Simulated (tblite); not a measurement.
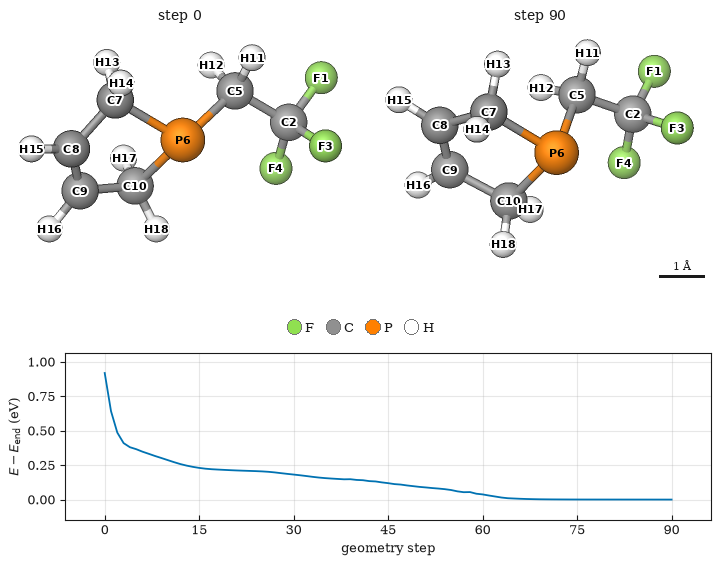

First and last geometry of a relaxation of C6H8F3P, with the history of the run. The picture is a ball-and-stick view, seen at a tilt.

Level of theory: GFN2-xTB geometry optimisation, gas phase in tblite 0.8.0. 

Question: Read the history and describe the run.

Answer: It converged. The energy falls by 0.919 eV in 90 geometry steps. The largest moves after the best rigid fit, 1.60 Å, are those of H15 and H17. By element the largest moves are H 1.60 Å, C 0.76 Å, F 0.70 Å, P 0.56 Å. Some distances before and after: C5–P6 1.839 → 1.884 Å, C8–H15 1.122 → 1.078 Å, F1–C2 1.389 → 1.347 Å, C2–F3 1.377 → 1.341 Å. Bond angles that change, for instance: C5–P6–C7 113.0° → 95.0°, C5–P6–C10 112.0° → 97.7°, H17–C10–H18 115.1° → 107.1°. Cost: 0.61 s on 1 thread of Arm Neoverse V2 (shared host).
